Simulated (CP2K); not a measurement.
# AM1 run of CH7NO2Si (SMILES OCN[SiH2]O)

What is the vertical electron affinity of CH7NO2Si at AM1? 

Program for the calculation: CP2K 2026.2.

4 further runs of the same task are left out: 2 that didn't finish, 2 set aside as unsound or not needed.

## Step 1: Starting point

The species is CH7NO2Si (12 atoms), meant as a singlet with charge 0. As SMILES, `OCN[SiH2]O`. The shape comes from a force field and isn't a relaxed structure. This is one conformer, not always the lowest.

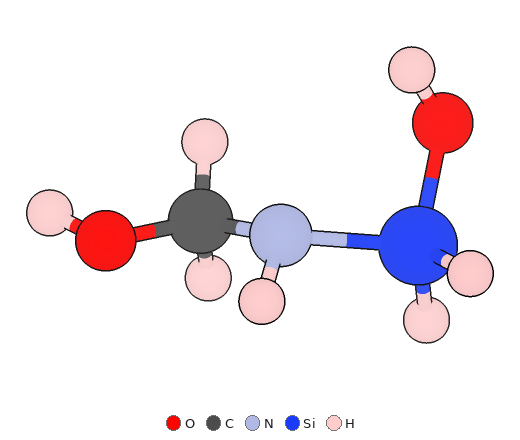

Viewed from a chosen angle; oxygen red, carbon dark grey, nitrogen light blue, silicon blue, hydrogen pink.

## Step 2: Energy and gradient at AM1

run.inp reads:

```
&GLOBAL
  PROJECT run
  RUN_TYPE ENERGY_FORCE
  PRINT_LEVEL MEDIUM
&END GLOBAL

&FORCE_EVAL
  METHOD QUICKSTEP
  &DFT
    ! Quickstep
    &QS
      METHOD AM1
      EPS_DEFAULT 1.0E-10
      &SE
        &COULOMB
          CUTOFF [angstrom] 50
          RC_RANGE [angstrom] 0
        &END COULOMB
        &EXCHANGE
          CUTOFF [angstrom] 50
          RC_RANGE [angstrom] 0
        &END EXCHANGE
      &END SE
    &END QS
    &POISSON
      PERIODIC NONE
      POISSON_SOLVER ANALYTIC
    &END POISSON
    ! self-consistent field
    &SCF
      SCF_GUESS ATOMIC
      EPS_SCF 1.0E-07
      MAX_SCF 40
      &OT
        MINIMIZER DIIS
        PRECONDITIONER FULL_SINGLE_INVERSE
      &END OT
      &OUTER_SCF
        EPS_SCF 1.0E-07
        MAX_SCF 5
      &END OUTER_SCF
    &END SCF
    &PRINT
      &MOMENTS
        PERIODIC F
        REFERENCE COM
        MAX_MOMENT 1
      &END MOMENTS
      &MO_CUBES
        NLUMO 1
        NHOMO -1
        WRITE_CUBE F
      &END MO_CUBES
      &HIRSHFELD OFF
      &END HIRSHFELD
    &END PRINT
  &END DFT
  ! atoms, cell and kinds
  &SUBSYS
    ! vacuum box
    &CELL
      ABC 15.1 13.8 12.6
      PERIODIC NONE
    &END CELL
    &COORD
      UNIT bohr
      O     -3.8518288    -1.8326564     1.3095802
      C     -1.9214735    -1.1584021    -0.3403397
      N     -0.1003445     0.1349264     1.1166392
      Si     3.0245067     0.8800455     0.1137615
      O      2.3980625     3.0451047    -2.0626361
      H     -5.3012487    -2.3349456     0.2150508
      H     -2.5719173     0.0517785    -1.8619472
      H     -1.1315680    -2.8939266    -1.1512212
      H      0.0827700    -0.7780002     2.8910920
      H      4.3412678     1.9038991     2.3016864
      H      4.0230379    -1.4159718    -0.9560124
      H      1.1544337     4.2942136    -1.5112140
    &END COORD
    &TOPOLOGY
      &CENTER_COORDINATES
      &END CENTER_COORDINATES
    &END TOPOLOGY
  &END SUBSYS
  ! extra output
  &PRINT
    &FORCES ON
    &END FORCES
  &END PRINT
&END FORCE_EVAL
```

Run with:

```sh
$ OMP_NUM_THREADS=1 cp2k.psmp run.inp > run.out
```

What it wrote:

```text
CP2K| version string:                                       CP2K version 2026.2
[...]
 GLOBAL| Method name                                                        CP2K
[...]
 GLOBAL| Run type                                                   ENERGY_FORCE
[...]
                             - Atoms:                                         12
[...]
                             - Spherical basis functions:                     27
[...]
 Number of electrons:                                                         32
[...]
     1 OT DIIS     0.80E-01    0.0     0.29130613       -35.6363571482 -3.56E+01
[...]
    24 OT DIIS     0.80E-01    0.0     0.00000009       -42.5241385513 -6.68E-13
  *** SCF run converged in    24 steps ***
  Core-core repulsion energy [eV]:                           2468.98505374850674
  Core Hamiltonian energy [eV]:                             -1888.34030432573104
  Two-electron integral energy [eV]:                        -3475.57081342535730
  Electronic energy [eV]:                                   -3626.12571103840992
  Total energy [eV]:                                        -1157.14065728990295
  Atomic reference energy [eV]:                              1152.19111708329979
  Heat of formation [kcal/mol]:                              -114.13911772350180
[...]
 SE_DIPOLE| Moment [Debye]         -0.14933429       0.66292988       0.31124143
 SE_DIPOLE| Derivative [a.u.]       0.00000000       0.00000000       0.00000000
 *** WARNING in qs_scf_post_se.F:140 :: Printing of MO cube files not ***
 *** implemented for Semi-Empirical method.                           ***
 ENERGY| Total FORCE_EVAL ( QS ) energy [hartree]            -42.524138551341295
 FORCES| Atomic forces [hartree/bohr]
 FORCES|   Atom     x               y               z               |f|
 FORCES|      1 -5.54400778E-02 -1.90452792E-02  6.86516514E-03   5.90208046E-02
 FORCES|      2  2.42740303E-02  9.72731031E-03  2.25685829E-03   2.62477146E-02
 FORCES|      3  4.84173233E-02 -2.30754128E-02  5.79621198E-02   7.89703692E-02
 FORCES|      4 -2.84239438E-02 -4.76714584E-02  4.96861985E-02   7.44929987E-02
 FORCES|      5 -1.74567580E-02  6.77243473E-02 -5.03573028E-02   8.61811091E-02
 FORCES|      6  1.68248234E-02  6.59869460E-03  1.63182219E-02   2.43495753E-02
 FORCES|      7 -1.14792407E-02  1.92368569E-02 -2.30898837E-02   3.21709863E-02
 FORCES|      8  1.05320721E-02 -2.50555343E-02 -1.52238414E-02   3.11523625E-02
 FORCES|      9 -1.57141395E-02  2.51035362E-02 -2.99178764E-02   4.20975182E-02
 FORCES|     10  3.24446057E-03 -3.47182811E-03 -8.16037402E-04   4.82141389E-03
 FORCES|     11  1.12670700E-02 -2.17740497E-04 -4.25007801E-03   1.20439795E-02
 FORCES|     12  1.39543801E-02 -9.85349186E-03 -9.43354388E-03   1.95142967E-02
 FORCES| Sum     3.60822483E-16 -1.15185639E-15  1.87350135E-16
[...]
```

Wall time 3 s (1 thread of Intel Xeon Platinum 8259CL at 2.50GHz (Skylake/Cascade Lake), shared host); peak memory 0.19 GiB.

## Step 3: The doublet anion, same level

mol.inp reads:

```
&GLOBAL
    PROJECT mol
    RUN_TYPE ENERGY_FORCE
    PRINT_LEVEL MEDIUM
&END GLOBAL
&FORCE_EVAL
    METHOD QS
    &DFT
        CHARGE -1
        MULTIPLICITY 2
        UKS T
        &QS
            METHOD AM1
            EPS_DEFAULT 1.0E-10
            &SE
                &COULOMB
                    CUTOFF [angstrom] 50
                    RC_RANGE [angstrom] 0
                &END COULOMB
                &EXCHANGE
                    CUTOFF [angstrom] 50
                    RC_RANGE [angstrom] 0
                &END EXCHANGE
            &END SE
        &END QS
        &POISSON
            PERIODIC NONE
            POISSON_SOLVER ANALYTIC
        &END POISSON
        &SCF
            SCF_GUESS ATOMIC
            EPS_SCF 1.0E-07
            MAX_SCF 100
            ADDED_MOS 4
            &DIAGONALIZATION
                ALGORITHM STANDARD
            &END DIAGONALIZATION
            &MIXING
                METHOD DIRECT_P_MIXING
                ALPHA 0.4
            &END MIXING
        &END SCF
        &PRINT
            &MOMENTS
                PERIODIC F
                REFERENCE COM
                MAX_MOMENT 1
            &END MOMENTS
            &MO ON
                ENERGIES T
                OCCUPATION_NUMBERS T
                NDIGITS 6
                &EACH
                    QS_SCF 0
                &END EACH
                ADD_LAST NUMERIC
            &END MO
            &HIRSHFELD OFF
            &END HIRSHFELD
        &END PRINT
    &END DFT
    ! structure
    &SUBSYS
        &CELL
            ABC [angstrom] 15.1 13.8 12.6
            PERIODIC NONE
        &END CELL
        &COORD
            UNIT bohr
            O     -3.8518288    -1.8326564     1.3095802
            C     -1.9214735    -1.1584021    -0.3403397
            N     -0.1003445     0.1349264     1.1166392
            Si     3.0245067     0.8800455     0.1137615
            O      2.3980625     3.0451047    -2.0626361
            H     -5.3012487    -2.3349456     0.2150508
            H     -2.5719173     0.0517785    -1.8619472
            H     -1.1315680    -2.8939266    -1.1512212
            H      0.0827700    -0.7780002     2.8910920
            H      4.3412678     1.9038991     2.3016864
            H      4.0230379    -1.4159718    -0.9560124
            H      1.1544337     4.2942136    -1.5112140
        &END COORD
        &TOPOLOGY
            &CENTER_COORDINATES
            &END CENTER_COORDINATES
        &END TOPOLOGY
    &END SUBSYS
    ! extra output
    &PRINT
        &FORCES ON
        &END FORCES
    &END PRINT
&END FORCE_EVAL
```

Run with:

```sh
$ OMP_NUM_THREADS=1 cp2k.psmp mol.inp > mol.out
```

What it wrote:

```text
CP2K| version string:                                       CP2K version 2026.2
[...]
 GLOBAL| Method name                                                        CP2K
[...]
 GLOBAL| Run type                                                   ENERGY_FORCE
[...]
                             - Atoms:                                         12
[...]
                             - Spherical basis functions:                     27
[...]
 Number of electrons:                                                         17
[...]
     1 P_Mix/Diag. 0.40E+00    0.0     0.37571595       -34.9764954584 -3.50E+01
[...]
    73 DIIS/Diag.  0.69E-07    0.0     0.00000010       -42.5003952489 -4.97E-14
  *** SCF run converged in    73 steps ***
  Core-core repulsion energy [eV]:                           2468.98505374850674
  Core Hamiltonian energy [eV]:                             -1907.29248968935485
  Two-electron integral energy [eV]:                        -3436.37426646579570
  Electronic energy [eV]:                                   -3625.47962292225247
  Total energy [eV]:                                        -1156.49456917374573
  Atomic reference energy [eV]:                              1152.19111708329979
  Heat of formation [kcal/mol]:                               -99.23997063678260
[...]
 SE_DIPOLE| Moment [Debye]          3.80473732       1.82945537       0.11719644
 SE_DIPOLE| Derivative [a.u.]       0.00000000       0.00000000       0.00000000
 ENERGY| Total FORCE_EVAL ( QS ) energy [hartree]            -42.500395248920903
 FORCES| Atomic forces [hartree/bohr]
 FORCES|   Atom     x               y               z               |f|
 FORCES|      1 -6.78610122E-02 -2.40144073E-02  6.56185089E-03   7.22832389E-02
 FORCES|      2  4.26928391E-02  1.92309701E-02  1.36242657E-02   4.87660675E-02
 FORCES|      3  1.17510858E-02 -1.86722872E-02  4.88316464E-02   5.35842516E-02
 FORCES|      4  1.51424714E-02 -5.40698238E-02  5.24914432E-02   7.68647637E-02
 FORCES|      5 -2.95631793E-02  8.06789835E-02 -5.53206271E-02   1.02193208E-01
 FORCES|      6  1.73212105E-02  5.89818022E-03  1.76282233E-02   2.54080129E-02
 FORCES|      7 -1.20210710E-02  1.75177244E-02 -2.37369004E-02   3.18561965E-02
 FORCES|      8  7.13743980E-03 -2.73642984E-02 -1.72452699E-02   3.31232125E-02
 FORCES|      9 -9.96593658E-03  2.22372247E-02 -3.58621971E-02   4.33579431E-02
 FORCES|     10  8.00241552E-03 -5.65200323E-04  5.17261778E-03   9.54536958E-03
 FORCES|     11  9.74275511E-03 -1.29997611E-02 -1.12742295E-03   1.62845371E-02
 FORCES|     12  7.62098191E-03 -7.87730490E-03 -1.10176300E-02   1.55408966E-02
 FORCES| Sum     8.32667268E-16  8.32667268E-17 -3.67761377E-16
[...]
```

Wall time 1.7 s (1 thread of Intel Xeon Platinum 8259CL at 2.50GHz (Skylake/Cascade Lake), shared host); peak memory 0.19 GiB.

## Step 4: Outcome

At AM1:

| quantity | value |
| --- | --- |
| singlet CH7NO2Si: total energy | -42.52414 Eh |
| singlet CH7NO2Si: dipole moment | 0.75 D |
| singlet CH7NO2Si: heat of formation at this unrelaxed shape | -114.1 kcal/mol |
| singlet CH7NO2Si: largest force on an atom | 4.432 eV/Å |
| doublet anion: total energy | -42.50040 Eh |
| doublet anion: HOMO energy (highest over α and β) | 0.31 eV |
| doublet anion: LUMO energy (lowest over α and β) | 7.34 eV |
| doublet anion: heat of formation at this unrelaxed shape | -99.2 kcal/mol |
| doublet anion: largest force on an atom | 5.255 eV/Å |
| vertical electron affinity (to the doublet anion) | -0.646 eV |

The anion lies 0.65 eV (14.9 kcal/mol) above the neutral: the electron isn't bound at this level. The largest force (singlet CH7NO2Si) is 4.43 eV/Å: the shape isn't a stationary point for this species at this level. The HOMO (doublet anion) lies at positive energy, 0.31 eV: the electron is unbound at this level or held by a compact basis; values depend on the basis.
